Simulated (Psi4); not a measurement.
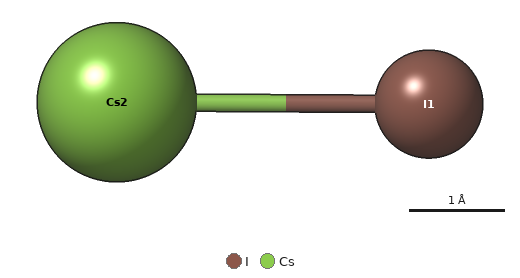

*The structure as given in the input (ball-and-stick view, seen at a tilt; atoms are numbered from 1 in the order of the input). Sticks mark near contacts.*

Bond lengths as drawn: Cs–I 3.32 Å.

Single-point calculation, with input and output: CsI

System: CsI.
Method: BP86/def2-TZVP, RKS, core potentials def2 (Psi4 1.11).

The input (csi.inp):
```
memory 1600 mb

molecule {
  0 1
  I      0.000000     0.000000     0.000000
  Cs     0.000000     0.000000     3.315192
  units angstrom
  symmetry c1
}

set {
  basis                def2-TZVP
  puream               true
  scf_type             pk
  dft_radial_points    99
  dft_spherical_points 590
}

result = energy('bp86')
```

Command:
```bash
psi4 csi.inp csi.out -n 1
```

What the program printed:
```
Psi4 1.11 release

   => Loading Basis Set <=

    Name: DEF2-TZVP
    Role: ORBITAL
    Keyword: BASIS

    !!!  WARNING: ECP capability is in beta. Please check occupations closely.  !!!

         ---------------------------------------------------------
                                   SCF
                              RKS Reference
                        1 Threads,   1525 MiB Core
         ---------------------------------------------------------

  ==> Geometry <==

    Molecular point group: c1
    Full point group: C_inf_v

    Geometry (in Angstrom), charge = 0, multiplicity = 1:

       Center              X                  Y                   Z               Mass
    ------------   -----------------  -----------------  -----------------  -----------------
         I            0.000000000000     0.000000000000    -1.695882453409   126.904471900000
         CS           0.000000000000     0.000000000000     1.619309546591   132.905451961000

  Running in c1 symmetry.

  Rotational constants: A = ************  B =      0.02363  C =      0.02363 [cm^-1]
  Rotational constants: A = ************  B =    708.33033  C =    708.33033 [MHz]
  Nuclear repulsion =   35.914925108636247

  Charge       = 0
  Multiplicity = 1
  Electrons    = 34
  Nalpha       = 17
  Nbeta        = 17

  ==> Algorithm <==

  SCF Algorithm Type is PK.
  DIIS enabled.
  MOM disabled.
  Fractional occupation disabled.
  Guess Type is SAD.
  Energy threshold   = 1.00e-06
  Density threshold  = 1.00e-06
  Integral threshold = 1.00e-12

  ==> Primary Basis <==

  Basis Set: DEF2-TZVP
    Blend: DEF2-TZVP
    Number of shells: 27
    Number of basis functions: 79
    Number of Cartesian functions: 91
    Spherical Harmonics?: true
    Max angular momentum: 3

  Core potential: DEF2-TZVP
    Number of shells: 8
    Number of ECP primitives: 39
    Number of ECP core electrons: 74
    Max angular momentum: 3

  ==> DFT Potential <==

   => LibXC <=

    Version 7.1.2

   => Composite Functional: BP86 <=

    BP86 GGA Exchange-Correlation Functional

    Deriv               =              1
    GGA                 =           TRUE
    Meta                =          FALSE

    Exchange Hybrid     =          FALSE
    MP2 Hybrid          =          FALSE

   => Exchange Functionals <=

    1.0000     XC_GGA_X_B88

   => Correlation Functionals <=

    1.0000     XC_GGA_C_P86

   => LibXC Density Thresholds  <==

    XC_GGA_C_P86:  1.00E-15
    XC_GGA_X_B88:  1.00E-15

   => Molecular Quadrature <=

    Radial Scheme          =       TREUTLER
    Pruning Scheme         =           NONE
    Nuclear Scheme         =       TREUTLER

    Blocking Scheme        =         OCTREE
    BS radius alpha        =              1
    Pruning alpha          =              1
    Radial Points          =             99
    Spherical Points       =            590
    Total Points           =         110935
    Total Blocks           =           1065
    Max Points             =            256
    Max Functions          =             79
    Weights Tolerance      =       1.00E-15

  ==> Integral Setup <==

  Using in-core PK algorithm.
   Calculation information:
      Number of atoms:                   2
      Number of AO shells:              27
      Number of primitives:             47
      Number of atomic orbitals:        91
      Number of basis functions:        79

      Integral cutoff                 1.00e-12
      Number of threads:                 1

  Performing in-core PK
  Using 9988760 doubles for integral storage.
  We computed 68948 shell quartets total.
  Whereas there are 71631 unique shell quartets.

  ==> DiskJK: Disk-Based J/K Matrices <==

    J tasked:                  Yes
    K tasked:                   No
    wK tasked:                  No
    Memory [MiB]:              956
    Schwarz Cutoff:          1E-12

  Cached 100.0% of DFT collocation blocks in 0.183 [GiB].

  Minimum eigenvalue in the overlap matrix is 5.3512407259E-03.
  Reciprocal condition number of the overlap matrix is 1.3940750209E-03.
    Using symmetric orthogonalization.

  ==> Pre-Iterations <==

  SCF Guess: Superposition of Atomic Densities via on-the-fly atomic UHF (no occupation information).

   -------------------------
    Irrep   Nso     Nmo
   -------------------------
     A         79      79
   -------------------------
    Total      79      79
   -------------------------

  ==> Iterations <==

                        Total Energy        Delta E     RMS |[F,P]|

   @RKS iter SAD:  -315.44272283504495   -3.15443e+02   0.00000e+00
   @RKS iter   1:  -317.68119387065201   -2.23847e+00   1.23531e-02 ADIIS/DIIS
   @RKS iter   2:  -312.35867215580731    5.32252e+00   2.14534e-02 ADIIS/DIIS
   @RKS iter   3:  -317.99869000912628   -5.64002e+00   4.53688e-03 ADIIS/DIIS
   @RKS iter   4:  -318.12420715202308   -1.25517e-01   1.46275e-03 ADIIS/DIIS
   @RKS iter   5:  -318.12563903657281   -1.43188e-03   1.15246e-03 ADIIS/DIIS
   @RKS iter   6:  -318.13179346884681   -6.15443e-03   8.24816e-05 DIIS
   @RKS iter   7:  -318.13182480783837   -3.13390e-05   1.98008e-05 DIIS
   @RKS iter   8:  -318.13182676093402   -1.95310e-06   8.89208e-06 DIIS
   @RKS iter   9:  -318.13182702623669   -2.65303e-07   1.96352e-06 DIIS
   @RKS iter  10:  -318.13182704336919   -1.71325e-08   1.91334e-07 DIIS
  Energy and wave function converged.

  ==> Post-Iterations <==

   Electrons on quadrature grid:
      Ntotal   =   33.9999974627 ; deviation = -2.537e-06

    Orbital Energies [Eh]
    ---------------------

    Doubly Occupied:

       1A     -6.512456     2A     -4.572372     3A     -4.571738
       4A     -4.571738     5A     -1.710218     6A     -1.709863
       7A     -1.709863     8A     -1.709213     9A     -1.709212
      10A     -1.004091    11A     -0.542939    12A     -0.512207
      13A     -0.512207    14A     -0.497376    15A     -0.172527
      16A     -0.165232    17A     -0.165232

    Virtual:

      18A     -0.058424    19A     -0.014599    20A     -0.012850
      21A     -0.012850    22A     -0.002760    23A     -0.002755
      24A      0.014635    25A      0.014635    26A      0.019096
      27A      0.032973    28A      0.041492    29A      0.041492
      30A      0.043457    31A      0.043484    32A      0.049396
      33A      0.205667    34A      0.212722    35A      0.212722
      36A      0.231462    37A      0.238008    38A      0.238008
      39A      0.257496    40A      0.257497    41A      0.301873
      42A      0.301873    43A      0.314001    44A      0.314003
      45A      0.330358    46A      0.341785    47A      0.341785
      48A      0.357793    49A      0.457098    50A      0.656893
      51A      0.892414    52A      0.892416    53A      0.893092
      54A      0.893092    55A      0.895233    56A      0.895233
      57A      0.917131    58A      1.186735    59A      1.186735
      60A      1.189122    61A      1.373605    62A      1.373609
      63A      1.412250    64A      1.412250    65A      1.487001
      66A      3.029118    67A      3.029146    68A      3.029847
      69A      3.029847    70A      3.030694    71A      3.030694
      72A      3.040506    73A      4.111865    74A     19.954620
      75A     34.472054    76A     34.472054    77A     34.479234
      78A     42.554726    79A    118.685217

    Final Occupation by Irrep:
              A
    DOCC [    17 ]
    NA   [    17 ]
    NB   [    17 ]

  @RKS Final Energy:  -318.13182704336919

   => Energetics <=

    Nuclear Repulsion Energy =             35.9149251086362469
    One-Electron Energy =                -625.4410694107459676
    Two-Electron Energy =                 297.0518244197705826
    DFT Exchange-Correlation Energy =     -25.6575071610300327
    Empirical Dispersion Energy =           0.0000000000000000
    VV10 Nonlocal Energy =                  0.0000000000000000
    Total Energy =                       -318.1318270433691850

Computation Completed

Properties will be evaluated at   0.000000,   0.000000,   0.000000 [a0]

Properties computed using the SCF density matrix

 Multipole Moments:

 ------------------------------------------------------------------------------------
     Multipole            Electronic (a.u.)      Nuclear  (a.u.)        Total (a.u.)
 ------------------------------------------------------------------------------------

 L = 1.  Multiply by 2.5417464519 to convert [e a0] to [Debye]
 Dipole X            :         -0.0000001            0.0000000           -0.0000001
 Dipole Y            :          0.0000000            0.0000000            0.0000000
 Dipole Z            :         56.9572546          -52.5783704            4.3788841
 Magnitude           :                                                    4.3788841

 ------------------------------------------------------------------------------------

	total time  =          4 seconds =       0.07 minutes

    Psi4 run time: 0:00:03.63
```

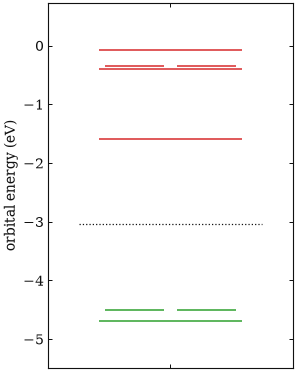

*Orbital energies near the frontier; the dotted line parts filled from empty levels, and levels within 0.02 eV of each other stand side by side.*

Highest filled −4.50 eV, lowest empty −1.59 eV, 2.91 eV apart.

Key numbers:

```csv
quantity,value
outcome,converged
total energy,−318.131827 hartree
basis functions,79
HOMO,−4.50 eV
LUMO,−1.59 eV
dipole moment,11.13 D
hardware,"1 thread of Intel Xeon (Sapphire Rapids), 16 GiB of memory available, shared host"
wall time,4.8 s
peak memory,0.47 GiB
```
